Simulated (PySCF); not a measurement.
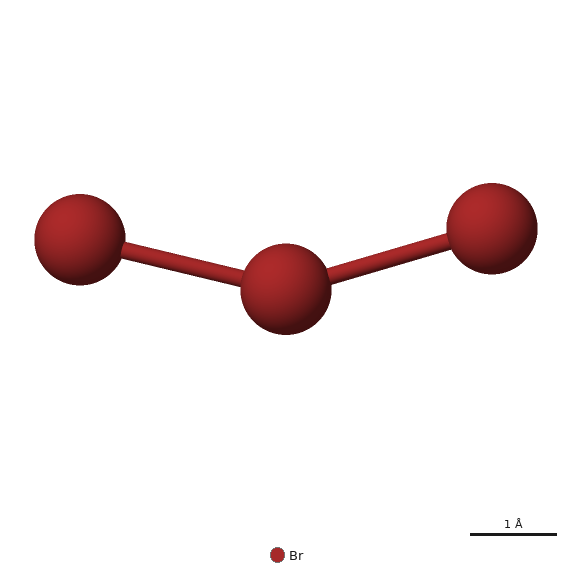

The picture shows a molecular structure as a ball-and-stick model.

Charge 0, doublet.

> Give the formula.

Br3, 3 atoms: 3 bromine.

> Count the bonded pairs by element.

2 Br–Br. Sticks follow a distance rule.

The parts below concern this one geometry. Atoms keep their numbers from picture to picture. The geometry was computed by an optimisation with B3LYP/def2-SVP.

### Shape

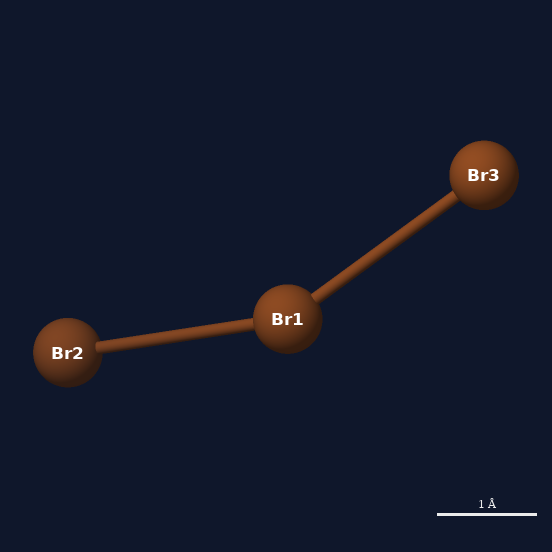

The atoms are numbered.

> What is the geometry at Br1?

Br1 has 2 neighbours (Br2 at 2.50, Br3 at 2.50 Å); the arrangement is bent.

### Dipole moment

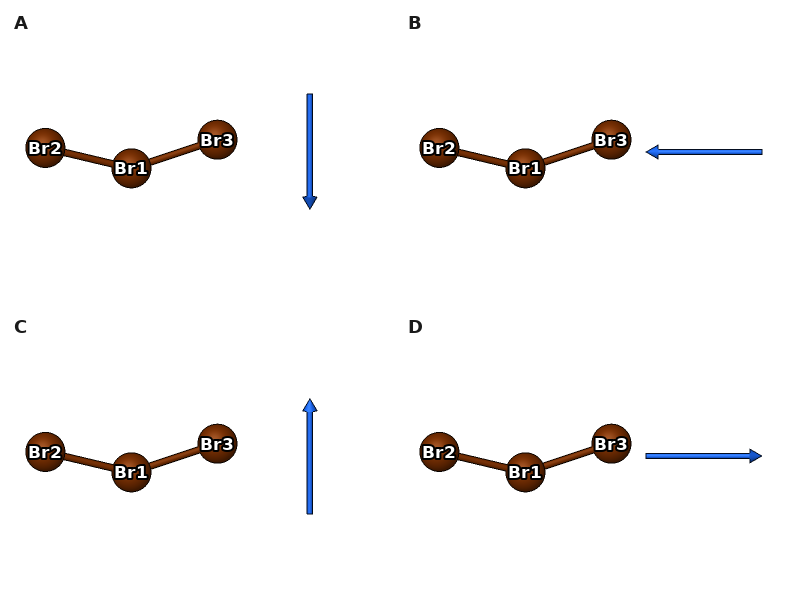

The same molecule four times, each with an arrow. Properties computed with UKS-based B3LYP, Br def2-SVP; non-relativistic; density fitting (PySCF 2.14.0).

> Which arrow points along the dipole moment, from the negative to the positive end?

A. The dipole moment is 0.38 D; it points from the side of Br2, Br3 to the side of Br1 (the outermost atoms at the two ends).

### Charges

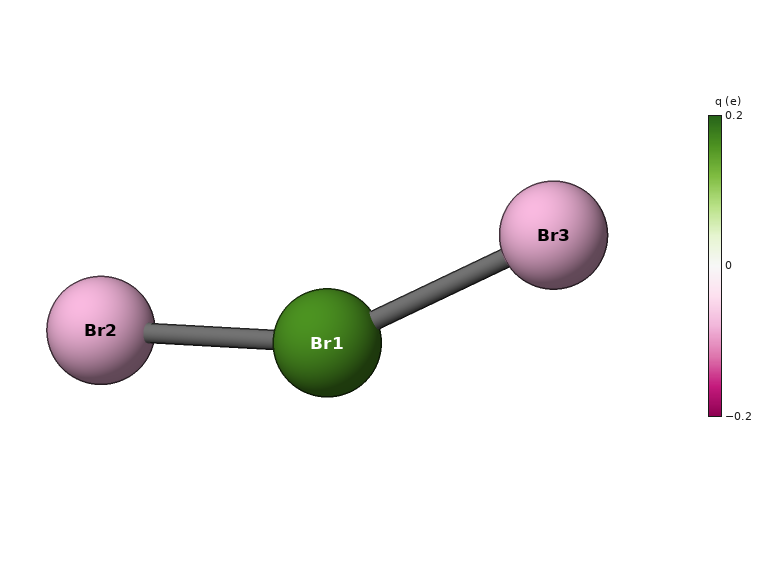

Atoms are coloured by their Mulliken charges. Method: UKS-based B3LYP, Br def2-SVP; non-relativistic; density fitting (PySCF 2.14.0).

Give the Mulliken charges atom by atom.

| atom | value (e) |
| --- | --- |
| Br1 | 0.16 |
| Br2 | −0.08 |
| Br3 | −0.08 |

### Electronic properties

Level of theory: UKS-based B3LYP, Br def2-SVP; non-relativistic; density fitting (PySCF 2.14.0).

> Estimate the HOMO energy (Kohn–Sham orbital).

−7.74 eV.

> Give the mean static polarisability at this level.

74.3 bohr³.

> Give the ⟨S²⟩ of the determinant at this level.

0.766.

> What is the ideal-gas entropy at 298 K (rigid rotor, harmonic)?

333.2 J/(mol K).

Mulliken values depend strongly on the basis set and can even reverse the polarity of a bond.

The PySCF run behind this (3 atoms in its input) took 35 s of wall time on 4 threads (processor not recorded).
